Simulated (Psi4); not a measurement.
**Polarizability calculation, with input and output: ZrO2**

ZrO2, SMILES [O]=[Zr]=[O], computed with B3LYP/def2-TZVP, RKS, core potentials def2 (Psi4 1.11).

The geometry comes from this level: PBE0-D4/def2-TZVP.

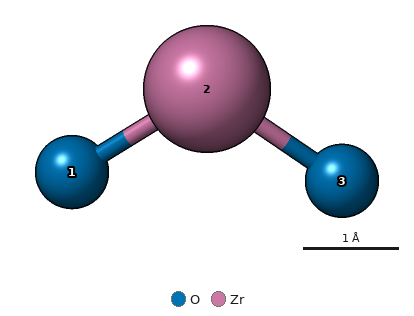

Fig. 1: The structure as given in the input (ball-and-stick view, seen at an oblique angle; atoms are numbered from 1 in the order of the input). Sticks mark near contacts. Bond lengths as drawn: O–Zr 1.76 Å.

The input (job.inp):
```
memory 1600 MB

molecule {
  0 1
  O      0.654500     1.252500     0.388400
  Zr     0.348500    -0.481700     0.351800
  O     -1.003000    -0.770800    -0.740100
  symmetry c1
}

set globals {
  puream true
  scf_type pk
  dft_radial_points 99
  dft_spherical_points 590
}

e = properties('b3lyp/def2-TZVP', properties=['dipole_polarizabilities'])
print_variables()
```

Run on 1 thread of Intel Xeon @ 2.50GHz (Skylake/Cascade Lake), 16 GiB of memory available, shared host.

Run as:
```bash
psi4 job.inp job.out -n 1
```

The program's output:
```
Psi4 1.11 release

   => Loading Basis Set <=

    Name: DEF2-TZVP
    Role: ORBITAL
    Keyword: BASIS

    !!!  WARNING: ECP capability is in beta. Please check occupations closely.  !!!

         ---------------------------------------------------------
                                   SCF
                              RKS Reference
                        1 Threads,   1525 MiB Core
         ---------------------------------------------------------

  ==> Geometry <==

    Molecular point group: c1
    Full point group: Cs

    Geometry (in Angstrom), charge = 0, multiplicity = 1:

       Center              X                  Y                   Z               Mass
    ------------   -----------------  -----------------  -----------------  -----------------
         O            0.452409087832     1.551807527452     0.000000000000    15.994914619570
         ZR           0.194059341371    -0.190512939197    -0.000000000000    89.904697700000
         O           -1.543183676930    -0.480966662475     0.000000000000    15.994914619570

  Running in c1 symmetry.

  Rotational constants: A =      0.66539  B =      0.25976  C =      0.18683 [cm^-1]
  Rotational constants: A =  19948.01286  B =   7787.53871  C =   5600.96748 [MHz]
  Nuclear repulsion =   69.572827701783453

  Charge       = 0
  Multiplicity = 1
  Electrons    = 28
  Nalpha       = 14
  Nbeta        = 14

  ==> Algorithm <==

  SCF Algorithm Type is PK.
  DIIS enabled.
  MOM disabled.
  Fractional occupation disabled.
  Guess Type is SAD.
  Energy threshold   = 1.00e-06
  Density threshold  = 1.00e-06
  Integral threshold = 1.00e-12

  ==> Primary Basis <==

  Basis Set: DEF2-TZVP
    Blend: DEF2-TZVP
    Number of shells: 36
    Number of basis functions: 102
    Number of Cartesian functions: 118
    Spherical Harmonics?: true
    Max angular momentum: 3

  Core potential: DEF2-TZVP
    Number of shells: 4
    Number of ECP primitives: 14
    Number of ECP core electrons: 28
    Max angular momentum: 3

  ==> DFT Potential <==

   => LibXC <=

    Version 7.1.2

   => Composite Functional: B3LYP <=

    B3LYP Hyb-GGA Exchange-Correlation Functional

    Deriv               =              1
    GGA                 =           TRUE
    Meta                =          FALSE

    Exchange Hybrid     =           TRUE
    MP2 Hybrid          =          FALSE

   => Exchange Functionals <=

    0.0800   Slater exchange
    0.7200         Becke 88

   => Exact (HF) Exchange <=

    0.2000               HF

   => Correlation Functionals <=

    0.1900   Vosko, Wilk & Nusair (VWN5_RPA)
    0.8100   Lee, Yang & Parr

   => LibXC Density Thresholds  <==

    XC_HYB_GGA_XC_B3LYP:  1.00E-15

   => Molecular Quadrature <=

    Radial Scheme          =       TREUTLER
    Pruning Scheme         =           NONE
    Nuclear Scheme         =       TREUTLER

    Blocking Scheme        =         OCTREE
    BS radius alpha        =              1
    Pruning alpha          =              1
    Radial Points          =             99
    Spherical Points       =            590
    Total Points           =         169840
    Total Blocks           =           1359
    Max Points             =            256
    Max Functions          =            100
    Weights Tolerance      =       1.00E-15

  ==> Integral Setup <==

  Using in-core PK algorithm.
   Calculation information:
      Number of atoms:                   3
      Number of AO shells:              36
      Number of primitives:             60
      Number of atomic orbitals:       118
      Number of basis functions:       102

      Integral cutoff                 1.00e-12
      Number of threads:                 1

  Performing in-core PK
  Using 27599262 doubles for integral storage.
  We computed 203078 shell quartets total.
  Whereas there are 222111 unique shell quartets.

  ==> DiskJK: Disk-Based J/K Matrices <==

    J tasked:                  Yes
    K tasked:                  Yes
    wK tasked:                  No
    Memory [MiB]:              825
    Schwarz Cutoff:          1E-12

  Cached 50.0% of DFT collocation blocks in 0.189 [GiB].

  Minimum eigenvalue in the overlap matrix is 3.7859792165E-03.
  Reciprocal condition number of the overlap matrix is 8.1788960591E-04.
    Using symmetric orthogonalization.

  ==> Pre-Iterations <==

  SCF Guess: Superposition of Atomic Densities via on-the-fly atomic UHF (no occupation information).

   -------------------------
    Irrep   Nso     Nmo
   -------------------------
     A        102     102
   -------------------------
    Total     102     102
   -------------------------

  ==> Iterations <==

                        Total Energy        Delta E     RMS |[F,P]|

   @RKS iter SAD:  -196.85954784809212   -1.96860e+02   0.00000e+00
   @RKS iter   1:  -196.73870821125459    1.20840e-01   1.46814e-02 ADIIS/DIIS
   @RKS iter   2:  -182.39194298528341    1.43468e+01   4.49291e-02 ADIIS/DIIS
   @RKS iter   3:  -197.46972220342423   -1.50778e+01   6.82001e-03 ADIIS/DIIS
   @RKS iter   4:  -197.59943949388298   -1.29717e-01   2.45037e-03 ADIIS/DIIS
   @RKS iter   5:  -197.61322127726683   -1.37818e-02   1.88916e-03 ADIIS/DIIS
   @RKS iter   6:  -197.62168305549588   -8.46178e-03   1.25585e-03 ADIIS/DIIS
   @RKS iter   7:  -197.62807586598242   -6.39281e-03   1.98558e-04 ADIIS/DIIS
   @RKS iter   8:  -197.62821590334150   -1.40037e-04   5.74786e-05 DIIS
   @RKS iter   9:  -197.62823104048704   -1.51371e-05   3.79703e-06 DIIS
   @RKS iter  10:  -197.62823110010373   -5.96167e-08   2.46688e-06 DIIS
   @RKS iter  11:  -197.62823112695722   -2.68535e-08   3.39751e-07 DIIS
  Energy and wave function converged.

  ==> Post-Iterations <==

   Electrons on quadrature grid:
      Ntotal   =   27.9999973276 ; deviation = -2.672e-06

    Orbital Energies [Eh]
    ---------------------

    Doubly Occupied:

       1A    -19.065510     2A    -19.065508     3A     -2.105241
       4A     -1.270874     5A     -1.261324     6A     -1.247534
       7A     -0.821660     8A     -0.806721     9A     -0.321356
      10A     -0.309357    11A     -0.302741    12A     -0.286453
      13A     -0.270709    14A     -0.240829

    Virtual:

      15A     -0.120843    16A     -0.068009    17A     -0.060684
      18A     -0.004527    19A      0.016972    20A      0.024696
      21A      0.047675    22A      0.051628    23A      0.067612
      24A      0.117434    25A      0.137488    26A      0.149781
      27A      0.151599    28A      0.158492    29A      0.178613
      30A      0.189064    31A      0.245912    32A      0.273798
      33A      0.528933    34A      0.549072    35A      0.584245
      36A      0.585809    37A      0.593603    38A      0.645516
      39A      0.786654    40A      0.788824    41A      0.806129
      42A      0.808174    43A      0.813585    44A      0.818934
      45A      0.829053    46A      0.852269    47A      0.911086
      48A      0.928893    49A      0.940196    50A      0.945458
      51A      0.954013    52A      0.969793    53A      1.008463
      54A      1.059580    55A      1.522425    56A      1.533941
      57A      1.562351    58A      1.598422    59A      1.633154
      60A      1.652154    61A      1.940187    62A      1.964765
      63A      2.001236    64A      2.011789    65A      2.187206
      66A      2.211836    67A      2.707432    68A      2.718010
      69A      2.730509    70A      2.781600    71A      2.991029
      72A      3.022890    73A      3.414301    74A      3.477711
      75A      5.158990    76A      5.166268    77A      5.175437
      78A      5.179604    79A      5.180799    80A      5.182719
      81A      5.183696    82A      5.206098    83A      5.215268
      84A      5.230198    85A      5.237070    86A      5.243409
      87A      5.307036    88A      5.311161    89A      6.263485
      90A      6.285480    91A      6.293990    92A      6.309500
      93A      6.503977    94A      6.522708    95A      6.524234
      96A      6.589164    97A      6.731184    98A      6.783322
      99A     20.293999   100A     43.396229   101A     43.415745
     102A     71.491217

    Final Occupation by Irrep:
              A
    DOCC [    14 ]
    NA   [    14 ]
    NB   [    14 ]

  @RKS Final Energy:  -197.62823112695722

   => Energetics <=

    Nuclear Repulsion Energy =             69.5728277017834529
    One-Electron Energy =                -426.1814292015678234
    Two-Electron Energy =                 177.8008226214505214
    DFT Exchange-Correlation Energy =     -18.8204522486233934
    Empirical Dispersion Energy =           0.0000000000000000
    VV10 Nonlocal Energy =                  0.0000000000000000
    Total Energy =                       -197.6282311269572176

Computation Completed

Properties will be evaluated at   0.000000,   0.000000,   0.000000 [a0]

Properties computed using the B3LYP density matrix

 Multipole Moments:

 ------------------------------------------------------------------------------------
     Multipole            Electronic (a.u.)      Nuclear  (a.u.)        Total (a.u.)
 ------------------------------------------------------------------------------------

 L = 1.  Multiply by 2.5417464519 to convert [e a0] to [Debye]
 Dipole X            :         14.2873710          -12.0894938            2.1978772
 Dipole Y            :        -14.0263069           11.8685603           -2.1577465
 Dipole Z            :          0.0000004            0.0000000            0.0000004
 Magnitude           :                                                    3.0800218

 ------------------------------------------------------------------------------------

         ---------------------------------------------------------
                       CPSCF Linear Response Solver
         ---------------------------------------------------------

   ==> Requested Responses <==

    Dipole polarizabilities

   ==> Coupled-Perturbed RKS Solver <==

    Maxiter             =         100
    Convergence         =   1.000E-06
    Number of equations =           3
   -----------------------------------------------------
     Iter   Residual RMS      Max RMS  Remain  Time [s]
   -----------------------------------------------------
    Guess      3.812e+00    4.365e+00       3         3
        1      1.356e+00    1.691e+00       3         5
        2      3.618e-01    4.767e-01       3         8
        3      1.800e-01    2.562e-01       3        10
        4      5.416e-02    7.797e-02       3        12
        5      1.310e-02    1.932e-02       3        15
        6      3.576e-03    5.258e-03       3        17
        7      1.229e-03    1.820e-03       3        19
        8      2.829e-04    4.203e-04       3        21
        9      6.739e-05    9.813e-05       3        23
       10      1.345e-05    1.986e-05       2        25
       11      3.502e-06    4.939e-06       2        27
       12      1.164e-06    1.421e-06       2        29
       13      3.792e-07    2.403e-07       0        30
   -----------------------------------------------------

    Solver has converged.

   ==> Response Properties <==

    => Dipole polarizabilities <=

              X          Y          Z
    ----- ---------- ---------- ----------
      X     44.22250    8.47535   -0.00000
      Y      8.47535   44.53578    0.00000
      Z     -0.00000    0.00000   22.88716

	total time  =         43 seconds =       0.72 minutes

  Variable Map:
  ----------------------------------------------------------------------------
  "CURRENT ENERGY"              =>    -197.628231126957
  "CURRENT REFERENCE ENERGY"    =>    -197.628231126957
  "DD SOLVATION ENERGY"         =>       0.000000000000
  "DFT FUNCTIONAL TOTAL ENERGY" =>    -197.628231126957
  "DFT TOTAL ENERGY"            =>    -197.628231126957
  "DFT VV10 ENERGY"             =>       0.000000000000
  "DFT XC ENERGY"               =>     -18.820452248623
  "DIPOLE POLARIZABILITY XX"    =>      44.222503931333
  "DIPOLE POLARIZABILITY XY"    =>       8.475346096914
  "DIPOLE POLARIZABILITY XZ"    =>      -0.000001762590
  "DIPOLE POLARIZABILITY YX"    =>       8.475346076734
  "DIPOLE POLARIZABILITY YY"    =>      44.535779089269
  "DIPOLE POLARIZABILITY YZ"    =>       0.000001197577
  "DIPOLE POLARIZABILITY ZX"    =>      -0.000001804990
  "DIPOLE POLARIZABILITY ZY"    =>       0.000001192300
  "DIPOLE POLARIZABILITY ZZ"    =>      22.887160516023
  "GRID ELECTRONS ALPHA"        =>      13.999998663806
  "GRID ELECTRONS BETA"         =>      13.999998663806
  "GRID ELECTRONS TOTAL"        =>      27.999997327612
  "NUCLEAR REPULSION ENERGY"    =>      69.572827701783
  "ONE-ELECTRON ENERGY"         =>    -426.181429201568
  "PCM POLARIZATION ENERGY"     =>       0.000000000000
  "PE ENERGY"                   =>       0.000000000000
  "SCF ITERATION ENERGY"        =>    -197.628231126957
  "SCF ITERATIONS"              =>      11.000000000000
  "SCF TOTAL ENERGY"            =>    -197.628231126957
  "TWO-ELECTRON ENERGY"         =>     177.800822621451
  "XC GRID RADIAL POINTS"       =>      99.000000000000
  "XC GRID SPHERICAL POINTS"    =>     590.000000000000
  "XC GRID TOTAL POINTS"        =>  169840.000000000000

  Array Variable Map:
  ----------------------------------------------------------------------------
  "B3LYP DIPOLE"                =>       2.197877224504 ... 0.000000427905 1 by 3
  "SCF DIPOLE"                  =>       2.197877224504 ... 0.000000427905 1 by 3
  "SCF TOTAL ENERGIES"          =>    -196.859547848092 ... -197.628231126957 1 by 12

    Psi4 run time: 0:00:43.47
```

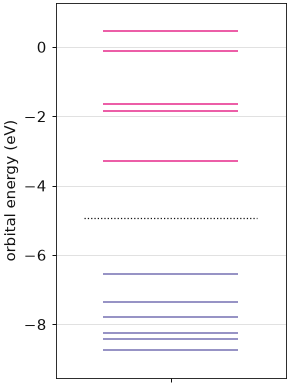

Fig. 2: Orbital energies near the frontier; the dotted line parts filled from empty levels, and levels within 0.02 eV of each other stand side by side. Highest filled −6.55 eV, lowest empty −3.29 eV, 3.26 eV apart.

Summary:

```json
{"quantity": "outcome", "value": "converged"}
{"quantity": "total energy", "value": "−197.628231 hartree"}
{"quantity": "basis functions", "value": "102"}
{"quantity": "HOMO", "value": "−6.55 eV"}
{"quantity": "LUMO", "value": "−3.29 eV"}
{"quantity": "dipole moment", "value": "7.83 D"}
{"quantity": "wall time", "value": "45 s"}
{"quantity": "peak memory", "value": "0.62 GiB"}
```
